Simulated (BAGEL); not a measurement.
**C3H4F2 (SMILES F/C=C/CF) at 4 levels**

We compute a comparison of 4 runs (B3LYP/6-31G*, B3LYP/def2-SVP, PBE0/def2-SVP, RI-MP2/def2-SVP) of C3H4F2. 

The calculation is run with BAGEL 1.2.2.

## Step 1: The structure to begin with

The species is C3H4F2 (9 atoms), meant as a singlet with charge 0. SMILES: `F/C=C/CF`. The coordinates come from a PBE0-D4/def2-TZVP relaxation. This is one conformer, not always the lowest.

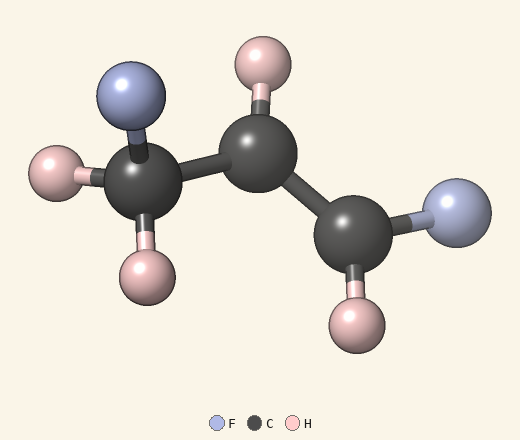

Viewed from a chosen angle; fluorine light blue, carbon dark grey, hydrogen pink.

## Step 2: A single-point energy at B3LYP/6-31G(d) (density fitting with qzvpp-jkfit, spherical functions) (run 1)

The input, input.json:

```json
{ "bagel": [

{
  "title": "molecule",
  "basis": "6-31gs.json",
  "df_basis": "qzvpp-jkfit",
  "angstrom": "true",
  "geometry": [
    { "atom": "F", "xyz": [      -2.209900,      -0.026000,       1.314000 ] },
    { "atom": "C", "xyz": [      -1.254900,      -0.268300,       0.418300 ] },
    { "atom": "C", "xyz": [      -0.069300,       0.309000,       0.473200 ] },
    { "atom": "C", "xyz": [       0.980100,      -0.003600,      -0.525800 ] },
    { "atom": "F", "xyz": [       1.279200,       1.118700,      -1.286000 ] },
    { "atom": "H", "xyz": [      -1.566100,      -0.985700,      -0.334400 ] },
    { "atom": "H", "xyz": [       0.150200,       1.024100,       1.258600 ] },
    { "atom": "H", "xyz": [       0.654400,      -0.794800,      -1.207600 ] },
    { "atom": "H", "xyz": [       1.910300,      -0.315800,      -0.041200 ] }
  ]
},

{
  "title": "ks",
  "xc_func": "b3lyp",
  "charge": 0
},

{
  "title": "print",
  "file": "orbitals.molden",
  "orbitals": "true"
}

]}
```

The basis set 6-31G* is read from a file made from the Basis Set Exchange's data (not shown).

Run with:

```sh
$ BAGEL_NUM_THREADS=1 BAGEL input.json > input.out
```

The program printed:

```text
* using 1 threads per process

  ===============================================================
  ===============================================================

  *** Geometry ***

  { "atom" : "F", "xyz" : [     -4.176106,     -0.049133,      2.483100 ] },
  { "atom" : "C", "xyz" : [     -2.371417,     -0.507014,      0.790472 ] },
  { "atom" : "C", "xyz" : [     -0.130958,      0.583925,      0.894218 ] },
[... 5 lines of this table left out ...]
  { "atom" : "H", "xyz" : [      3.609944,     -0.596776,     -0.077857 ] },

  Number of auxiliary basis functions:      451

  Since a DF basis is specified, we compute 2- and 3-index integrals:
    o Being stored without compression. Storage requirement is 0.022 GB

  Number of basis functions:       78
  Number of electrons      :       40

    * METHOD: MOLECULE                             0.17

  *** Kohn-Sham DFT ***

    * Removing 16494 points whose weight is below 1.00e-10
    * Grid points: 117660

  === Nuclear Repulsion ===
   165.3018496539

       - DIIS with orbital gradients will be used.

  === KS iteration (b3lyp / 6-31gs.json) ===
      0       -288.01660454          0.13438628           0.27
      1       -271.00077091          0.18104593           0.26
      2       -263.48300497          0.24349924           0.26
[... 16 lines of this table left out ...]
     19       -316.35624655          0.00000000           0.26
    * SCF iteration converged.

    * Permanent dipole moment:
           (   -0.072240,     0.621562,    -0.096709) a.u.

    * METHOD: KS                                   5.72

    * METHOD: PRINT                                0.01

  ===============================================================
```

Run time: 6.3 s. Hardware: 1 thread of Arm Neoverse V2, shared host; peak memory 0.43 GiB.

## Step 3: A single-point energy at B3LYP/def2-SVP (density fitting with qzvpp-jkfit) (run 2)

The input, dft.json:

```json
{ "bagel" : [

{
  "title" : "molecule",
  "basis" : "svp",
  "df_basis" : "qzvpp-jkfit",
  "angstrom" : true,
  "geometry" : [
    { "atom" : "F", "xyz" : [      -2.209900,      -0.026000,       1.314000 ] },
    { "atom" : "C", "xyz" : [      -1.254900,      -0.268300,       0.418300 ] },
    { "atom" : "C", "xyz" : [      -0.069300,       0.309000,       0.473200 ] },
    { "atom" : "C", "xyz" : [       0.980100,      -0.003600,      -0.525800 ] },
    { "atom" : "F", "xyz" : [       1.279200,       1.118700,      -1.286000 ] },
    { "atom" : "H", "xyz" : [      -1.566100,      -0.985700,      -0.334400 ] },
    { "atom" : "H", "xyz" : [       0.150200,       1.024100,       1.258600 ] },
    { "atom" : "H", "xyz" : [       0.654400,      -0.794800,      -1.207600 ] },
    { "atom" : "H", "xyz" : [       1.910300,      -0.315800,      -0.041200 ] }
  ]
},

{ "title" : "ks", "xc_func" : "b3lyp" },

{ "title" : "print", "file" : "orbitals.molden", "orbitals" : true }

]}
```

Run with:

```sh
$ BAGEL_NUM_THREADS=1 BAGEL dft.json > dft.out
```

The program printed:

```text
* using 1 threads per process

  ===============================================================
  ===============================================================

  *** Geometry ***

  { "atom" : "F", "xyz" : [     -4.176106,     -0.049133,      2.483100 ] },
  { "atom" : "C", "xyz" : [     -2.371417,     -0.507014,      0.790472 ] },
  { "atom" : "C", "xyz" : [     -0.130958,      0.583925,      0.894218 ] },
[... 5 lines of this table left out ...]
  { "atom" : "H", "xyz" : [      3.609944,     -0.596776,     -0.077857 ] },

  Number of auxiliary basis functions:      451

  Since a DF basis is specified, we compute 2- and 3-index integrals:
    o Being stored without compression. Storage requirement is 0.029 GB

  Number of basis functions:       90
  Number of electrons      :       40

    * METHOD: MOLECULE                             0.17

  *** Kohn-Sham DFT ***

    * Removing 16494 points whose weight is below 1.00e-10
    * Grid points: 117660

  === Nuclear Repulsion ===
   165.3018496539

       - DIIS with orbital gradients will be used.

  === KS iteration (b3lyp / svp) ===
      0       -288.06133084          0.11920435           0.30
      1       -267.01552156          0.18503280           0.30
      2       -282.01203576          0.18808717           0.30
[... 15 lines of this table left out ...]
     18       -316.12962695          0.00000001           0.29
    * SCF iteration converged.

    * Permanent dipole moment:
           (   -0.098421,     0.654682,    -0.076285) a.u.

    * METHOD: KS                                   6.09

    * METHOD: PRINT                                0.01

  ===============================================================
```

Wall time 6.6 s (1 thread of Arm Neoverse V2, shared host); peak memory 0.48 GiB.

Run 3 isn't shown in full; the table further down has it.

## Step 4: The energy at RI-MP2/def2-SVP (density fitting with qzvpp-jkfit) (run 4)

The input, calc.json:

```json
{ "bagel" : [

{
  "title" : "molecule",
  "basis" : "svp",
  "df_basis" : "qzvpp-jkfit",
  "angstrom" : "true",
  "geometry" : [
    { "atom" : "F", "xyz" : [      -2.209900,      -0.026000,       1.314000 ] },
    { "atom" : "C", "xyz" : [      -1.254900,      -0.268300,       0.418300 ] },
    { "atom" : "C", "xyz" : [      -0.069300,       0.309000,       0.473200 ] },
    { "atom" : "C", "xyz" : [       0.980100,      -0.003600,      -0.525800 ] },
    { "atom" : "F", "xyz" : [       1.279200,       1.118700,      -1.286000 ] },
    { "atom" : "H", "xyz" : [      -1.566100,      -0.985700,      -0.334400 ] },
    { "atom" : "H", "xyz" : [       0.150200,       1.024100,       1.258600 ] },
    { "atom" : "H", "xyz" : [       0.654400,      -0.794800,      -1.207600 ] },
    { "atom" : "H", "xyz" : [       1.910300,      -0.315800,      -0.041200 ] }
  ]
},

{ "title" : "hf" },

{ "title" : "mp2", "ncore" : 5 }

]}
```

Run with:

```sh
$ BAGEL_NUM_THREADS=1 BAGEL calc.json > calc.out
```

The program printed:

```text
* using 1 threads per process

  ===============================================================
  ===============================================================

  *** Geometry ***

  { "atom" : "F", "xyz" : [     -4.176106,     -0.049133,      2.483100 ] },
  { "atom" : "C", "xyz" : [     -2.371417,     -0.507014,      0.790472 ] },
  { "atom" : "C", "xyz" : [     -0.130958,      0.583925,      0.894218 ] },
[... 5 lines of this table left out ...]
  { "atom" : "H", "xyz" : [      3.609944,     -0.596776,     -0.077857 ] },

[... 23 lines left out ...]
    * SCF iteration converged.
[... 1 line left out ...]
    * Permanent dipole moment:
[... 2 lines left out ...]
    * METHOD: HF                                   0.82

  *** RHF ***

  === Nuclear Repulsion ===
   165.3018496539

      * DIIS with orbital gradients will be used.

  === RHF iteration (svp) ===
      0       -314.52261007          0.00000000           0.05
    * SCF iteration converged.

    * Permanent dipole moment:
           (   -0.178121,     0.811702,    -0.038825) a.u.

  === DF-MP2 calculation ===

    * freezing 5 orbitals
    * 3-index integral transformation done
    * assembly done

      MP2 correlation energy:   -0.7641718141      0.05

      MP2 total energy:       -315.2867818821

    * METHOD: MP2                                  0.16

  ===============================================================
```

It took 1.3 s on 1 thread of Arm Neoverse V2, shared host; peak memory 0.12 GiB.

## Step 5: Overview of the runs

| run | level | frozen core orbitals | energy (Eh) | dipole moment (D) | HOMO energy (eV) | LUMO energy (eV) | wall time |
| --- | --- | --- | --- | --- | --- | --- | --- |
| 1 | B3LYP/6-31G* (density fitting with qzvpp-jkfit, spherical functions) | – | -316.356247 | 1.61 | -7.30 | 0.17 | 6.3 s |
| 2 | B3LYP/def2-SVP (density fitting with qzvpp-jkfit) | – | -316.129627 | 1.69 | -7.56 | -0.16 | 6.6 s |
| 3 | PBE0/def2-SVP (density fitting with qzvpp-jkfit) | – | -315.798549 | 1.74 | -7.85 | 0.04 | 6.6 s |
| 4 | RI-MP2/def2-SVP (density fitting with qzvpp-jkfit) | 5 | -315.286782 | – | – | – | 1.3 s |

## Step 6: Summary of results

| quantity | value |
| --- | --- |
| run 4: total energy | -315.28678 Eh |
| run 4: correlation energy (5 core orbitals frozen) | -764.2 mEh |

Over runs 1, 2, 3 the dipole moment (its size) runs from 1.61 D (B3LYP/6-31G*) to 1.74 D (PBE0/def2-SVP). The two ends differ in method and basis. Over runs 1, 2, 3 the HOMO–LUMO gap runs from 7.40 eV (B3LYP/def2-SVP) to 7.89 eV (PBE0/def2-SVP). Totals of different functionals can't be ranked against each other. All runs together took 21 s, the longest 6.6 s.
